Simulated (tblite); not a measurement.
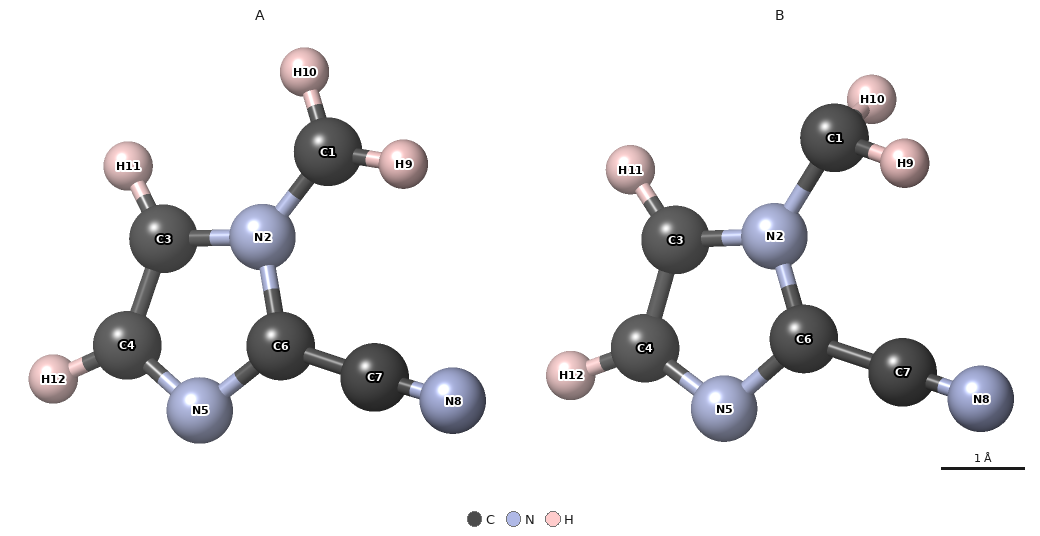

Two geometries of C5H4N3 (multiplicity 2), drawn at one scale. One is the start of a relaxation, the other its converged end. The picture is a ball-and-stick view, seen at a tilt.

All numbers below come from GFN2-xTB geometry optimisation, gas phase (tblite). 

Which one is relaxed?

Structure A is the relaxed one. The atom that moves furthest after the best rigid fit is H10 (0.77 Å). By element the largest moves are H 0.77 Å, C 0.28 Å, N 0.12 Å. Some distances before and after: C1–N2 1.438 → 1.330 Å, N2–C6 1.338 → 1.402 Å, N5–C6 1.366 → 1.315 Å, C6–C7 1.446 → 1.397 Å. Bond angles that change, for instance: H9–C1–H10 105.8° → 121.4°, N2–C1–H9 106.6° → 119.2°, N5–C4–H12 128.7° → 120.6°. Over 48 geometry steps the energy falls by 22.6 kcal/mol.

The GFN2-xTB geometry optimisation behind this (12 atoms in its input) took 0.35 s of wall time on one thread of Arm Neoverse N1, with a peak memory of 0.18 GiB. The host was shared with other jobs, which can slow a run.
